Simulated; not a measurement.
Two G0W0 runs on BeS (honeycomb bilayer).

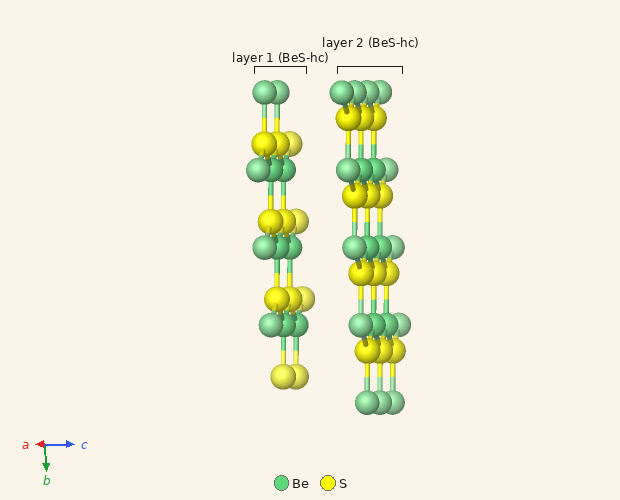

The structure (beryllium green, sulfur yellow). 2×3×1 cells are drawn. Some periodic images of atoms are drawn too.

The cell holds 4 atoms: 2 Be and 2 S. Its edges and angles: a = 3.425 Å, b = 3.425 Å, c = 30.200 Å, α = 90.0°, β = 90.0°, γ = 120.0°. Regions: layer 1 (BeS-hc), 2 atoms (1 Be and 1 S); layer 2 (BeS-hc), 2 atoms (1 Be and 1 S). Vacuum lies along c.

```xyz
4
Lattice="3.4246 0.0000 0.0000 -1.7123 2.9658 0.0000 0.0000 0.0000 30.2000" Properties=species:S:1:pos:R:3
Be    0.0000    1.9772   13.3650
S     1.7123    0.9886   13.3507
Be    0.0000    1.9772   16.8350
S     0.0000    0.0000   16.8493
```

The structure was relaxed with PBEsol-D3(BJ). The runs that relaxed it are not among those shown. PAW set soft_2, made with PBE.

The first (start PBEsol, 6×6×1 mesh, 452 empty bands, screening to 75 eV; 4 threads of Arm Neoverse V1, shared host) gave, on its mesh: starting gap 3.68 eV, G0W0 gap 5.81 eV, mean of 1 + 4πα/V (set by the cell height) 1.63, 94 s.

Question: The second changes empty bands from 452 to 182 and screening cutoff (eV) from 75.0 to 41. What does it give?

It gave: starting gap 3.68 eV, G0W0 gap 5.71 eV, mean of 1 + 4πα/V (set by the cell height) 1.64, 22 s. The G0W0 gap moves by −0.10 eV, −0.0001 eV from the start and −0.10 eV from the correction. Σc changes by +0.24 eV at the valence top and +0.14 eV at the conduction bottom, and Σx − Vxc between them by +0.00 eV.

Limits: not at the basis limit; coarse mesh for a sheet.

[Paths, hosts, dates, memory and timing lines, banners, echoed tables and standing remarks are left out of the program output.]

[Logs are printed without paths, hosts, clocks, repeated set-up lines and the standing remarks that a program may print on its own settings, such as how far it seeks lower states.]

[Runs of the session that timed out or met a known fault of the program may be left out.]

[Cells called generated may have been cut or substituted from an entry of the Crystallography Open Database or the Materials Project.]

[Hosts, paths, dates, database ids (printed as entryN), source tags and the programs' standing remarks are cut or masked in the printed files.]
